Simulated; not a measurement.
**Si₄H₁₀: molecular dynamics (part 1 of 3)**

Si₄H₁₀, computed with RHF/6-31G*.

It belongs to a series of runs on one base structure; here: dynamics from the start. Figures and captions count atoms from 1; the log counts them from 0 in places.

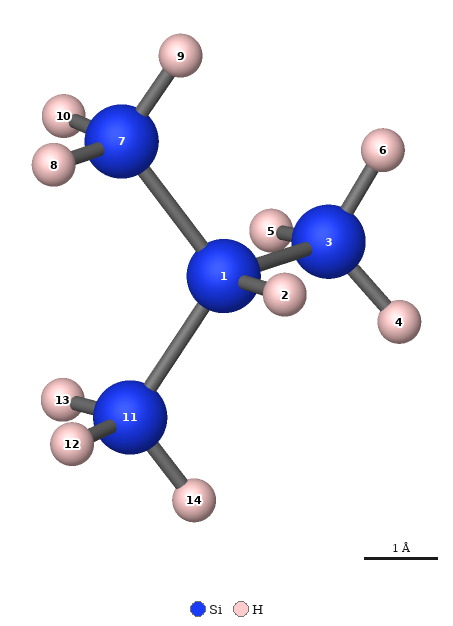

**Figure 1.** The input geometry (ball-and-stick view, seen at a tilt; atoms are numbered from 1 in the order of the input).

The input
```yaml
crystal:
  periodic: [false, false, false]
  atoms:
    - { symbol: Si, position_ang: [0.013174, -0.074797, -0.011281] }
    - { symbol: H, position_ang: [0.039717, -0.251482, 1.461956] }
    - { symbol: Si, position_ang: [2.243845, 0.052782, -0.775695] }
    - { symbol: H, position_ang: [3.007607, -1.137211, -0.346299] }
    - { symbol: H, position_ang: [2.269886, 0.118623, -2.252874] }
    - { symbol: H, position_ang: [2.90744, 1.261612, -0.242475] }
    - { symbol: Si, position_ang: [-1.155167, 1.92131, -0.485121] }
    - { symbol: H, position_ang: [-2.564226, 1.816236, -0.050403] }
    - { symbol: H, position_ang: [-0.527622, 3.065879, 0.20974] }
    - { symbol: H, position_ang: [-1.132749, 2.18706, -1.939998] }
    - { symbol: Si, position_ang: [-1.092635, -1.937309, -0.952441] }
    - { symbol: H, position_ang: [-2.440947, -2.089461, -0.369104] }
    - { symbol: H, position_ang: [-1.232053, -1.757154, -2.412775] }
    - { symbol: H, position_ang: [-0.326871, -3.175987, -0.705728] }
basis:
  gaussian: { orbitals: "6-31G*" }
hamiltonian:
  xc: hf
md:
  timestep: 0.25
  n_steps: 100
  ensemble: nve
  temperature: 300.0
  initial_velocities: maxwell_boltzmann
  seed: 224295
```

Run on 1 thread of Arm Neoverse V1, 24 GiB of memory available, shared host.

Launch command:
```bash
dft run input.yaml --threads 1 --pin off --max-ram 2048MiB --backend cpu --events-out ev --progress --plain --runs-dir out
```

What the program printed
```
Engine: dft, aarch64-unknown-linux-gnu
Functional definition: HF
  exchange = exact_x
  correlation = 0
1029 factors; integrals over basis functions are off by at most 7.8e-4 eV
mean field evaluation 1: about -31603.3140 eV, gradient 1.7e1 eV
mean field evaluation 2: about -31603.3964 eV, gradient 1.7e1 eV
mean field evaluation 4: about -31605.1791 eV, gradient 6.4e-1 eV
mean field evaluation 8: about -31605.1834 eV, gradient 3.6e-4 eV
mean field -31605.18340255 eV, -1161.4690672808 hartree, gradient 1.6e-5 eV, S^2 0.000000; 0 other end points of the search recorded, 0 dependent functions left out
the calculation of the forces begins
reference -31605.18340255 eV, -1161.4690672808 hartree; 33, 33 occupied and 63, 63 virtual orbitals, 1029 factors
md step     0: t =     0.00 fs  T =   300.0 K  F+E_penalty+E_count = -31605.18340255 eV  E_kin = 0.465336 eV  conserved = -31604.71806655 eV  (27 SCF iters)
these checks for a lower state are left out or cut short: starts, cluster_reference, orbital_swaps, neighbouring_geometries, increment
1029 factors; integrals over basis functions are off by at most 7.8e-4 eV
mean field evaluation 16: about -31605.1816 eV, gradient 9.5e-6 eV
mean field -31605.18155165 eV, -1161.4689992618 hartree, gradient 9.5e-6 eV, S^2 0.000000; 0 other end points of the search recorded, 0 dependent functions left out
the calculation of the forces begins
reference -31605.18155165 eV, -1161.4689992618 hartree; 33, 33 occupied and 63, 63 virtual orbitals, 1029 factors
md step     1: t =     0.25 fs  T =   298.8 K  F+E_penalty+E_count = -31605.18155165 eV  E_kin = 0.463492 eV  conserved = -31604.71805966 eV  (23 SCF iters)
[... from here on the SCF iterations and repeated set-up lines of each step are left out, up to the last step ...]
md step     2: t =     0.50 fs  T =   295.2 K  F+E_penalty+E_count = -31605.17591482 eV  E_kin = 0.457871 eV  conserved = -31604.71804350 eV  (23 SCF iters)
md step     3: t =     0.75 fs  T =   289.3 K  F+E_penalty+E_count = -31605.16674087 eV  E_kin = 0.448722 eV  conserved = -31604.71801881 eV  (23 SCF iters)
md step     4: t =     1.00 fs  T =   281.4 K  F+E_penalty+E_count = -31605.15441474 eV  E_kin = 0.436428 eV  conserved = -31604.71798673 eV  (23 SCF iters)
md step     5: t =     1.25 fs  T =   271.7 K  F+E_penalty+E_count = -31605.13943854 eV  E_kin = 0.421489 eV  conserved = -31604.71794911 eV  (23 SCF iters)
md step     6: t =     1.50 fs  T =   260.8 K  F+E_penalty+E_count = -31605.12240592 eV  E_kin = 0.404499 eV  conserved = -31604.71790737 eV  (23 SCF iters)
md step     7: t =     1.75 fs  T =   248.9 K  F+E_penalty+E_count = -31605.10397474 eV  E_kin = 0.386111 eV  conserved = -31604.71786381 eV  (23 SCF iters)
md step     8: t =     2.00 fs  T =   236.6 K  F+E_penalty+E_count = -31605.08483403 eV  E_kin = 0.367014 eV  conserved = -31604.71782000 eV  (22 SCF iters)
md step     9: t =     2.25 fs  T =   224.3 K  F+E_penalty+E_count = -31605.06567298 eV  E_kin = 0.347894 eV  conserved = -31604.71777860 eV  (21 SCF iters)
md step    10: t =     2.50 fs  T =   212.4 K  F+E_penalty+E_count = -31605.04714636 eV  E_kin = 0.329405 eV  conserved = -31604.71774115 eV  (22 SCF iters)
md step    11: t =     2.75 fs  T =   201.2 K  F+E_penalty+E_count = -31605.02984584 eV  E_kin = 0.312136 eV  conserved = -31604.71770980 eV  (22 SCF iters)
md step    12: t =     3.00 fs  T =   191.2 K  F+E_penalty+E_count = -31605.01427137 eV  E_kin = 0.296586 eV  conserved = -31604.71768523 eV  (22 SCF iters)
md step    13: t =     3.25 fs  T =   182.5 K  F+E_penalty+E_count = -31605.00081197 eV  E_kin = 0.283143 eV  conserved = -31604.71766880 eV  (22 SCF iters)
md step    14: t =     3.50 fs  T =   175.4 K  F+E_penalty+E_count = -31604.98972917 eV  E_kin = 0.272068 eV  conserved = -31604.71766092 eV  (22 SCF iters)
md step    15: t =     3.75 fs  T =   169.9 K  F+E_penalty+E_count = -31604.98114964 eV  E_kin = 0.263488 eV  conserved = -31604.71766151 eV  (22 SCF iters)
md step    16: t =     4.00 fs  T =   165.9 K  F+E_penalty+E_count = -31604.97506500 eV  E_kin = 0.257395 eV  conserved = -31604.71767033 eV  (22 SCF iters)
md step    17: t =     4.25 fs  T =   163.5 K  F+E_penalty+E_count = -31604.97133752 eV  E_kin = 0.253651 eV  conserved = -31604.71768621 eV  (22 SCF iters)
md step    18: t =     4.50 fs  T =   162.5 K  F+E_penalty+E_count = -31604.96971424 eV  E_kin = 0.252006 eV  conserved = -31604.71770844 eV  (22 SCF iters)
md step    19: t =     4.75 fs  T =   162.5 K  F+E_penalty+E_count = -31604.96984339 eV  E_kin = 0.252108 eV  conserved = -31604.71773545 eV  (22 SCF iters)
md step    20: t =     5.00 fs  T =   163.5 K  F+E_penalty+E_count = -31604.97129685 eV  E_kin = 0.253531 eV  conserved = -31604.71776567 eV  (22 SCF iters)
md step    21: t =     5.25 fs  T =   164.9 K  F+E_penalty+E_count = -31604.97359370 eV  E_kin = 0.255796 eV  conserved = -31604.71779726 eV  (22 SCF iters)
md step    22: t =     5.50 fs  T =   166.6 K  F+E_penalty+E_count = -31604.97622635 eV  E_kin = 0.258397 eV  conserved = -31604.71782946 eV  (23 SCF iters)
md step    23: t =     5.75 fs  T =   168.2 K  F+E_penalty+E_count = -31604.97868273 eV  E_kin = 0.260822 eV  conserved = -31604.71786034 eV  (30 SCF iters)
md step    24: t =     6.00 fs  T =   169.3 K  F+E_penalty+E_count = -31604.98047196 eV  E_kin = 0.262583 eV  conserved = -31604.71788914 eV  (23 SCF iters)
md step    25: t =     6.25 fs  T =   169.7 K  F+E_penalty+E_count = -31604.98114316 eV  E_kin = 0.263229 eV  conserved = -31604.71791366 eV  (23 SCF iters)
md step    26: t =     6.50 fs  T =   169.2 K  F+E_penalty+E_count = -31604.98030766 eV  E_kin = 0.262374 eV  conserved = -31604.71793355 eV  (23 SCF iters)
md step    27: t =     6.75 fs  T =   167.4 K  F+E_penalty+E_count = -31604.97765291 eV  E_kin = 0.259705 eV  conserved = -31604.71794783 eV  (23 SCF iters)
md step    28: t =     7.00 fs  T =   164.4 K  F+E_penalty+E_count = -31604.97295693 eV  E_kin = 0.255001 eV  conserved = -31604.71795576 eV  (23 SCF iters)
md step    29: t =     7.25 fs  T =   160.0 K  F+E_penalty+E_count = -31604.96609913 eV  E_kin = 0.248142 eV  conserved = -31604.71795708 eV  (23 SCF iters)
md step    30: t =     7.50 fs  T =   154.2 K  F+E_penalty+E_count = -31604.95706738 eV  E_kin = 0.239116 eV  conserved = -31604.71795144 eV  (23 SCF iters)
md step    31: t =     7.75 fs  T =   147.0 K  F+E_penalty+E_count = -31604.94596251 eV  E_kin = 0.228024 eV  conserved = -31604.71793876 eV  (23 SCF iters)
md step    32: t =     8.00 fs  T =   138.7 K  F+E_penalty+E_count = -31604.93299891 eV  E_kin = 0.215080 eV  conserved = -31604.71791923 eV  (23 SCF iters)
md step    33: t =     8.25 fs  T =   129.3 K  F+E_penalty+E_count = -31604.91850093 eV  E_kin = 0.200608 eV  conserved = -31604.71789341 eV  (23 SCF iters)
md step    34: t =     8.50 fs  T =   119.3 K  F+E_penalty+E_count = -31604.90289438 eV  E_kin = 0.185032 eV  conserved = -31604.71786193 eV  (23 SCF iters)
md step    35: t =     8.75 fs  T =   108.9 K  F+E_penalty+E_count = -31604.88669406 eV  E_kin = 0.168868 eV  conserved = -31604.71782636 eV  (22 SCF iters)
md step    36: t =     9.00 fs  T =    98.4 K  F+E_penalty+E_count = -31604.87048336 eV  E_kin = 0.152696 eV  conserved = -31604.71778739 eV  (22 SCF iters)
md step    37: t =     9.25 fs  T =    88.4 K  F+E_penalty+E_count = -31604.85489306 eV  E_kin = 0.137146 eV  conserved = -31604.71774749 eV  (22 SCF iters)
md step    38: t =     9.50 fs  T =    79.2 K  F+E_penalty+E_count = -31604.84057022 eV  E_kin = 0.122862 eV  conserved = -31604.71770817 eV  (22 SCF iters)
md step    39: t =     9.75 fs  T =    71.2 K  F+E_penalty+E_count = -31604.82814781 eV  E_kin = 0.110476 eV  conserved = -31604.71767179 eV  (22 SCF iters)
md step    40: t =    10.00 fs  T =    64.8 K  F+E_penalty+E_count = -31604.81820952 eV  E_kin = 0.100569 eV  conserved = -31604.71764053 eV  (22 SCF iters)
md step    41: t =    10.25 fs  T =    60.4 K  F+E_penalty+E_count = -31604.81125566 eV  E_kin = 0.093639 eV  conserved = -31604.71761643 eV  (22 SCF iters)
md step    42: t =    10.50 fs  T =    58.1 K  F+E_penalty+E_count = -31604.80767122 eV  E_kin = 0.090070 eV  conserved = -31604.71760119 eV  (22 SCF iters)
md step    43: t =    10.75 fs  T =    58.1 K  F+E_penalty+E_count = -31604.80769898 eV  E_kin = 0.090103 eV  conserved = -31604.71759612 eV  (21 SCF iters)
md step    44: t =    11.00 fs  T =    60.5 K  F+E_penalty+E_count = -31604.81141970 eV  E_kin = 0.093818 eV  conserved = -31604.71760176 eV  (22 SCF iters)
md step    45: t =    11.25 fs  T =    65.2 K  F+E_penalty+E_count = -31604.81874218 eV  E_kin = 0.101124 eV  conserved = -31604.71761828 eV  (22 SCF iters)
md step    46: t =    11.50 fs  T =    72.0 K  F+E_penalty+E_count = -31604.82940295 eV  E_kin = 0.111758 eV  conserved = -31604.71764493 eV  (22 SCF iters)
md step    47: t =    11.75 fs  T =    80.8 K  F+E_penalty+E_count = -31604.84297752 eV  E_kin = 0.125297 eV  conserved = -31604.71768037 eV  (22 SCF iters)
md step    48: t =    12.00 fs  T =    91.0 K  F+E_penalty+E_count = -31604.85890154 eV  E_kin = 0.141179 eV  conserved = -31604.71772265 eV  (22 SCF iters)
md step    49: t =    12.25 fs  T =   102.3 K  F+E_penalty+E_count = -31604.87650097 eV  E_kin = 0.158731 eV  conserved = -31604.71776956 eV  (22 SCF iters)
md step    50: t =    12.50 fs  T =   114.2 K  F+E_penalty+E_count = -31604.89502849 eV  E_kin = 0.177210 eV  conserved = -31604.71781851 eV  (28 SCF iters)
md step    51: t =    12.75 fs  T =   126.3 K  F+E_penalty+E_count = -31604.91370393 eV  E_kin = 0.195837 eV  conserved = -31604.71786661 eV  (22 SCF iters)
md step    52: t =    13.00 fs  T =   137.9 K  F+E_penalty+E_count = -31604.93175694 eV  E_kin = 0.213845 eV  conserved = -31604.71791179 eV  (22 SCF iters)
md step    53: t =    13.25 fs  T =   148.6 K  F+E_penalty+E_count = -31604.94846556 eV  E_kin = 0.230514 eV  conserved = -31604.71795130 eV  (22 SCF iters)
md step    54: t =    13.50 fs  T =   158.1 K  F+E_penalty+E_count = -31604.96319413 eV  E_kin = 0.245211 eV  conserved = -31604.71798341 eV  (22 SCF iters)
md step    55: t =    13.75 fs  T =   166.0 K  F+E_penalty+E_count = -31604.97542318 eV  E_kin = 0.257416 eV  conserved = -31604.71800701 eV  (22 SCF iters)
md step    56: t =    14.00 fs  T =   172.0 K  F+E_penalty+E_count = -31604.98477214 eV  E_kin = 0.266751 eV  conserved = -31604.71802097 eV  (22 SCF iters)
md step    57: t =    14.25 fs  T =   176.0 K  F+E_penalty+E_count = -31604.99101509 eV  E_kin = 0.272990 eV  conserved = -31604.71802460 eV  (22 SCF iters)
md step    58: t =    14.50 fs  T =   178.0 K  F+E_penalty+E_count = -31604.99408811 eV  E_kin = 0.276070 eV  conserved = -31604.71801814 eV  (22 SCF iters)
md step    59: t =    14.75 fs  T =   178.0 K  F+E_penalty+E_count = -31604.99408756 eV  E_kin = 0.276085 eV  conserved = -31604.71800234 eV  (22 SCF iters)
md step    60: t =    15.00 fs  T =   176.2 K  F+E_penalty+E_count = -31604.99126059 eV  E_kin = 0.273282 eV  conserved = -31604.71797826 eV  (22 SCF iters)
md step    61: t =    15.25 fs  T =   172.8 K  F+E_penalty+E_count = -31604.98598805 eV  E_kin = 0.268041 eV  conserved = -31604.71794677 eV  (22 SCF iters)
md step    62: t =    15.50 fs  T =   168.2 K  F+E_penalty+E_count = -31604.97876358 eV  E_kin = 0.260853 eV  conserved = -31604.71791032 eV  (22 SCF iters)
md step    63: t =    15.75 fs  T =   162.7 K  F+E_penalty+E_count = -31604.97016347 eV  E_kin = 0.252293 eV  conserved = -31604.71787071 eV  (22 SCF iters)
md step    64: t =    16.00 fs  T =   156.7 K  F+E_penalty+E_count = -31604.96081624 eV  E_kin = 0.242986 eV  conserved = -31604.71783019 eV  (22 SCF iters)
md step    65: t =    16.25 fs  T =   150.6 K  F+E_penalty+E_count = -31604.95136802 eV  E_kin = 0.233577 eV  conserved = -31604.71779053 eV  (21 SCF iters)
md step    66: t =    16.50 fs  T =   144.9 K  F+E_penalty+E_count = -31604.94244957 eV  E_kin = 0.224696 eV  conserved = -31604.71775391 eV  (21 SCF iters)
md step    67: t =    16.75 fs  T =   139.8 K  F+E_penalty+E_count = -31604.93464315 eV  E_kin = 0.216921 eV  conserved = -31604.71772223 eV  (21 SCF iters)
md step    68: t =    17.00 fs  T =   135.9 K  F+E_penalty+E_count = -31604.92845330 eV  E_kin = 0.210756 eV  conserved = -31604.71769700 eV  (21 SCF iters)
md step    69: t =    17.25 fs  T =   133.2 K  F+E_penalty+E_count = -31604.92428279 eV  E_kin = 0.206603 eV  conserved = -31604.71767955 eV  (21 SCF iters)
md step    70: t =    17.50 fs  T =   132.0 K  F+E_penalty+E_count = -31604.92241387 eV  E_kin = 0.204744 eV  conserved = -31604.71767019 eV  (21 SCF iters)
md step    71: t =    17.75 fs  T =   132.4 K  F+E_penalty+E_count = -31604.92299779 eV  E_kin = 0.205329 eV  conserved = -31604.71766880 eV  (22 SCF iters)
md step    72: t =    18.00 fs  T =   134.3 K  F+E_penalty+E_count = -31604.92605262 eV  E_kin = 0.208377 eV  conserved = -31604.71767609 eV  (22 SCF iters)
md step    73: t =    18.25 fs  T =   137.8 K  F+E_penalty+E_count = -31604.93146410 eV  E_kin = 0.213773 eV  conserved = -31604.71769086 eV  (22 SCF iters)
md step    74: t =    18.50 fs  T =   142.7 K  F+E_penalty+E_count = -31604.93899826 eV  E_kin = 0.221286 eV  conserved = -31604.71771221 eV  (22 SCF iters)
md step    75: t =    18.75 fs  T =   148.7 K  F+E_penalty+E_count = -31604.94831614 eV  E_kin = 0.230577 eV  conserved = -31604.71773870 eV  (22 SCF iters)
md step    76: t =    19.00 fs  T =   155.5 K  F+E_penalty+E_count = -31604.95899469 eV  E_kin = 0.241226 eV  conserved = -31604.71776915 eV  (28 SCF iters)
md step    77: t =    19.25 fs  T =   162.9 K  F+E_penalty+E_count = -31604.97054852 eV  E_kin = 0.252747 eV  conserved = -31604.71780185 eV  (22 SCF iters)
md step    78: t =    19.50 fs  T =   170.6 K  F+E_penalty+E_count = -31604.98245433 eV  E_kin = 0.264619 eV  conserved = -31604.71783497 eV  (22 SCF iters)
md step    79: t =    19.75 fs  T =   178.1 K  F+E_penalty+E_count = -31604.99417622 eV  E_kin = 0.276308 eV  conserved = -31604.71786795 eV  (22 SCF iters)
md step    80: t =    20.00 fs  T =   185.2 K  F+E_penalty+E_count = -31605.00518628 eV  E_kin = 0.287287 eV  conserved = -31604.71789901 eV  (22 SCF iters)
md step    81: t =    20.25 fs  T =   191.5 K  F+E_penalty+E_count = -31605.01498769 eV  E_kin = 0.297061 eV  conserved = -31604.71792698 eV  (23 SCF iters)
md step    82: t =    20.50 fs  T =   196.7 K  F+E_penalty+E_count = -31605.02313341 eV  E_kin = 0.305183 eV  conserved = -31604.71795088 eV  (23 SCF iters)
md step    83: t =    20.75 fs  T =   200.7 K  F+E_penalty+E_count = -31605.02924268 eV  E_kin = 0.311273 eV  conserved = -31604.71796979 eV  (23 SCF iters)
md step    84: t =    21.00 fs  T =   203.1 K  F+E_penalty+E_count = -31605.03301526 eV  E_kin = 0.315032 eV  conserved = -31604.71798303 eV  (23 SCF iters)
md step    85: t =    21.25 fs  T =   203.9 K  F+E_penalty+E_count = -31605.03424284 eV  E_kin = 0.316253 eV  conserved = -31604.71799008 eV  (23 SCF iters)
md step    86: t =    21.50 fs  T =   203.0 K  F+E_penalty+E_count = -31605.03281782 eV  E_kin = 0.314827 eV  conserved = -31604.71799049 eV  (23 SCF iters)
md step    87: t =    21.75 fs  T =   200.3 K  F+E_penalty+E_count = -31605.02873985 eV  E_kin = 0.310756 eV  conserved = -31604.71798413 eV  (23 SCF iters)
md step    88: t =    22.00 fs  T =   196.1 K  F+E_penalty+E_count = -31605.02211876 eV  E_kin = 0.304148 eV  conserved = -31604.71797093 eV  (23 SCF iters)
md step    89: t =    22.25 fs  T =   190.3 K  F+E_penalty+E_count = -31605.01317503 eV  E_kin = 0.295224 eV  conserved = -31604.71795119 eV  (23 SCF iters)
md step    90: t =    22.50 fs  T =   183.3 K  F+E_penalty+E_count = -31605.00223567 eV  E_kin = 0.284311 eV  conserved = -31604.71792516 eV  (23 SCF iters)
md step    91: t =    22.75 fs  T =   175.2 K  F+E_penalty+E_count = -31604.98972715 eV  E_kin = 0.271834 eV  conserved = -31604.71789365 eV  (23 SCF iters)
md step    92: t =    23.00 fs  T =   166.5 K  F+E_penalty+E_count = -31604.97616266 eV  E_kin = 0.258305 eV  conserved = -31604.71785780 eV  (23 SCF iters)
md step    93: t =    23.25 fs  T =   157.5 K  F+E_penalty+E_count = -31604.96212470 eV  E_kin = 0.244306 eV  conserved = -31604.71781893 eV  (22 SCF iters)
md step    94: t =    23.50 fs  T =   148.6 K  F+E_penalty+E_count = -31604.94824315 eV  E_kin = 0.230464 eV  conserved = -31604.71777899 eV  (22 SCF iters)
md step    95: t =    23.75 fs  T =   140.2 K  F+E_penalty+E_count = -31604.93516709 eV  E_kin = 0.217428 eV  conserved = -31604.71773915 eV  (22 SCF iters)
md step    96: t =    24.00 fs  T =   132.7 K  F+E_penalty+E_count = -31604.92353635 eV  E_kin = 0.205834 eV  conserved = -31604.71770193 eV  (22 SCF iters)
md step    97: t =    24.25 fs  T =   126.5 K  F+E_penalty+E_count = -31604.91394704 eV  E_kin = 0.196278 eV  conserved = -31604.71766940 eV  (22 SCF iters)
md step    98: t =    24.50 fs  T =   122.0 K  F+E_penalty+E_count = -31604.90691874 eV  E_kin = 0.189275 eV  conserved = -31604.71764356 eV  (22 SCF iters)
md step    99: t =    24.75 fs  T =   119.4 K  F+E_penalty+E_count = -31604.90286300 eV  E_kin = 0.185237 eV  conserved = -31604.71762605 eV  (22 SCF iters)
these checks for a lower state are left out or cut short: starts, cluster_reference, orbital_swaps, neighbouring_geometries, increment
1029 factors; integrals over basis functions are off by at most 8.0e-4 eV
mean field -31604.90205670 eV, -1161.4587280117 hartree, gradient 1.3e-5 eV, S^2 0.000000; 0 other end points of the search recorded, 0 dependent functions left out
the calculation of the forces begins
reference -31604.90205670 eV, -1161.4587280117 hartree; 33, 33 occupied and 63, 63 virtual orbitals, 1029 factors
1029 factors; integrals over basis functions are off by at most 8.0e-4 eV
mean field -31604.90205670 eV, -1161.4587280117 hartree, gradient 1.3e-5 eV, S^2 0.000000; 1 other end points of the search recorded, 0 dependent functions left out
the calculation of the forces begins
reference -31604.90205670 eV, -1161.4587280117 hartree; 33, 33 occupied and 63, 63 virtual orbitals, 1029 factors
md step   100: t =    25.00 fs  T =   118.9 K  F+E_penalty+E_count = -31604.90205670 eV  E_kin = 0.184438 eV  conserved = -31604.71761839 eV  (28 SCF iters)
```

Cost: the run behind this (14 atoms in its input) took 4.8 min of wall time on one thread of Arm Neoverse V1. The machine was shared with other jobs. The program was a development build.
